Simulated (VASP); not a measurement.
# Atoms in Li

Li, cubic, space group Im3̄m (No. 229), a = 3.453 Å. Cell and atoms were relaxed with PBEsol in VASP.

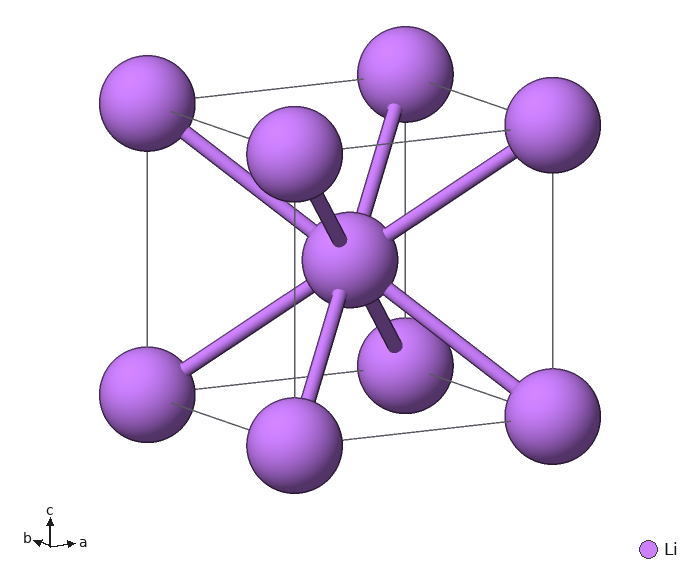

Thin lines mark the conventional cell.

Each Li has eight Li neighbours, 2.99 Å away, at the corners of a regular cube. Six more follow at 3.45 Å.

With 2 formula units in a cell of 41.2 Å³ the density is 0.56 g/cm³.

Measured cost: 1 s on 8 MPI ranks of Intel Xeon 6975P-C (Granite Rapids), shared host (VASP, cell relaxation, PBEsol, Li, 1 atom, k-mesh 11×11×11, cutoff 400 eV).
